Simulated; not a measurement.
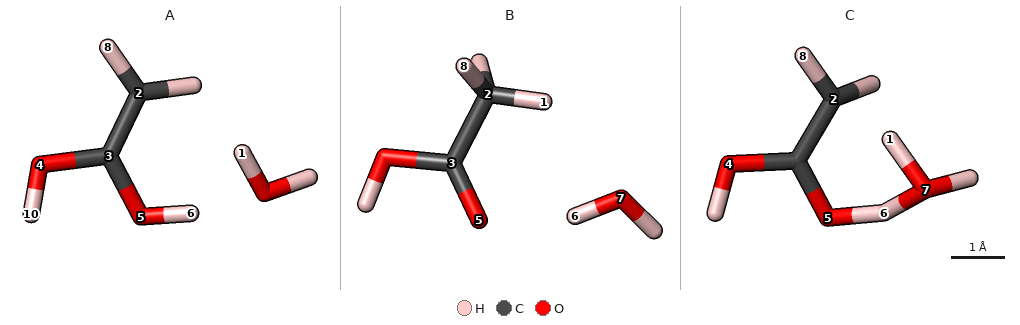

Three geometries of C2H6O3: a saddle point and the two minima that it joins, in shuffled order. Style: stick. Shown at a tilt. Sticks join atoms that are closer than about 1.2 times the sum of their covalent radii (a little more with hydrogen).

Stationary points at PBE0-D4/def2-TZVP, single-point energies with CCSD(T)/CBS, wB97M-V, BHLYP-D4, CAM-B3LYP-D4 (def2-TZVPP where no basis is named). The energies are electronic, without zero-point or thermal terms, and both ends are the minima reached downhill from the saddle, with any fragments still in contact. CCSD(T)/CBS stands for a frozen-core estimate: MP2 correlation extrapolated from def2-TZVPP and def2-QZVPP, CCSD(T) minus MP2 from the smaller set.

Q: Identify the saddle point and describe the reaction.

A: Frame C is the saddle point. From B over the saddle to A, bonds form: H–O (2.43 → 1.17 → 0.97 Å), H–O (1.91 → 1.21 → 0.98 Å). Bonds break: C–H (1.09 → 1.51 → 2.63 Å), H–O (0.97 → 1.21 → 1.79 Å). The saddle has one imaginary mode, 1641i cm⁻¹. With CCSD(T)/CBS the barrier is 202.3 kJ/mol from B and 94.1 kJ/mol from A, and A lies 108.2 kJ/mol above B.

```
       level  barrier from B (kJ/mol)  barrier from A (kJ/mol)  A less B (kJ/mol)
 CCSD(T)/CBS                    202.3                     94.1              108.2
     wB97M-V                    190.5                     84.8              105.7
    BHLYP-D4                    210.9                    101.7              109.3
CAM-B3LYP-D4                    187.7                     80.1              107.5
```

Against CCSD(T)/CBS, BHLYP-D4 comes closest on the barrier from B (+8.6 kJ/mol) and CAM-B3LYP-D4 misses most (−14.6 kJ/mol).

Wall-clock times with 11 atoms in the input, where recorded: BHLYP-D4/def2-TZVPP (3 runs), 2.1 to 2.9 s each; CAM-B3LYP-D4/def2-TZVPP (3 runs), 2.5 to 3.7 s each; wB97M-V/def2-TZVPP (3 runs), 5.5 to 7.5 s each; PBE0-D4/def2-TZVP vibrational analysis (3 runs), 2.4 to 2.5 min each. They ran on 4 threads of Intel Xeon Platinum 8259CL. Launch command: `dft run in.yaml --threads 4 --pin off --events-out ev --progress --plain --max-ram 9574MiB`. Each time covers all that its run computed. The hosts were shared, and the program was a development build.
